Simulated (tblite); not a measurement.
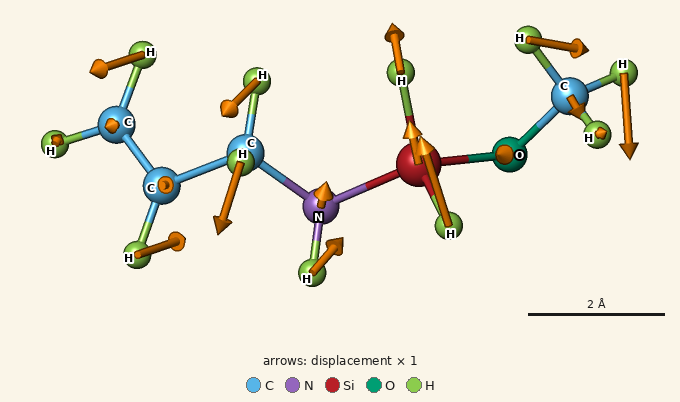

This is a relaxation of C4H11NOSi. The starting structure is drawn; orange arrows show the displacements, at their true length. The two geometries are superimposed by the best rigid fit.

The picture is a ball-and-stick view, seen at a tilt.

The calculation used tblite 0.8.0, GFN2-xTB geometry optimisation, gas phase. 

Atoms of which element are displaced furthest, and by how much?

Answer. Hydrogen: up to 1.50 Å, against 0.69 Å for silicon.

Describe the change and its energy.

Answer. An H atom moves most after the best rigid fit: 1.50 Å. By element the largest moves are H 1.50 Å, Si 0.69 Å, N 0.46 Å, C 0.46 Å, O 0.45 Å. Among the contacts that change: O–Si 1.735 → 1.624 Å, N–Si 1.808 → 1.703 Å, C–H 1.120 → 1.093 Å, C–C 1.344 → 1.319 Å. Among the angles between lasting bonds that change: Si–O–C 104.8° → 125.6°, C–N–Si 105.4° → 123.6°, Si–N–H 108.2° → 119.5°. After 182 geometry steps the energy has fallen by 111.6 kJ/mol.

The GFN2-xTB geometry optimisation behind this (18 atoms in its input) took 2 s of wall time on one thread of Arm Neoverse N1, with a peak memory of 0.18 GiB. The host was shared, so the time is rough.
